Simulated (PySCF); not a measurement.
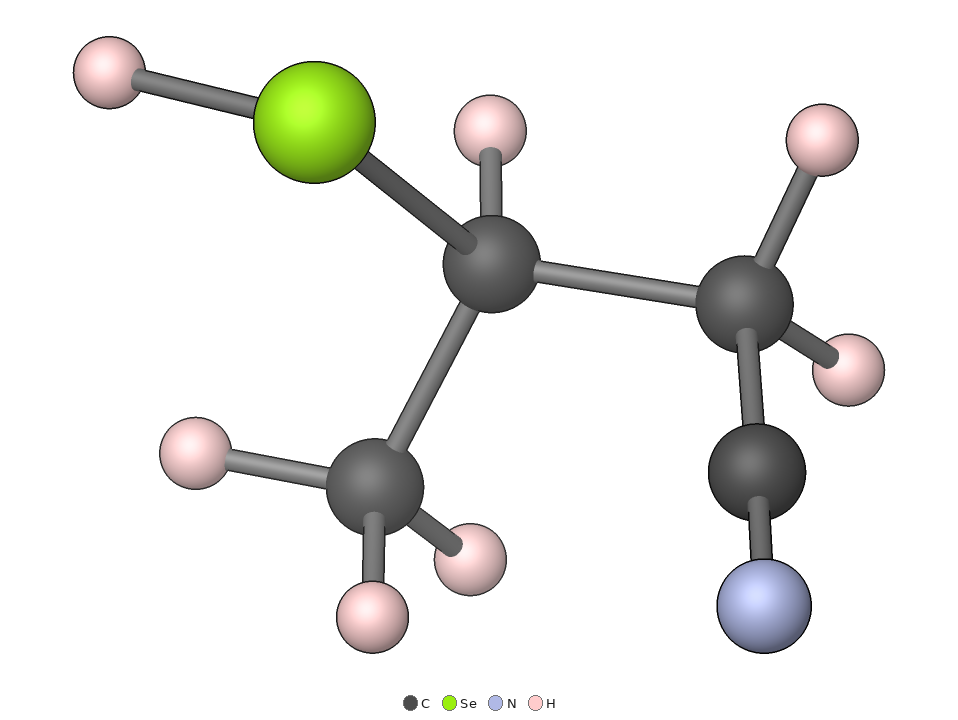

Computed geometry: GFN2-xTB optimisation. No frequency run is at hand to confirm it as a minimum. Level of theory: B3LYP/def2-SVPD, gas phase (PySCF 2.14.0). Excitations: vertical, linear response.

Question: Give the HOMO energy (Kohn–Sham orbital) at this level.

Answer: −6.59 eV.

Question: What is the dipole moment?

Answer: 4.50 D.

Question: Estimate the HOMO–LUMO gap.

Answer: 5.77 eV.

Question: What is the lowest vertical singlet excitation?

Answer: 4.57 eV.

The geometry is semi-empirical. Around Se such bond lengths and angles can be off by a tenth of an ångström or more and by several degrees, and values that hang on the shape move with them.

Run time: the TDDFT B3LYP/def2-SVPD run behind this (13 atoms in its input) took 33 s on one thread of Arm Neoverse V1, with a peak memory of 0.82 GiB. The host was shared, so the time is rough.
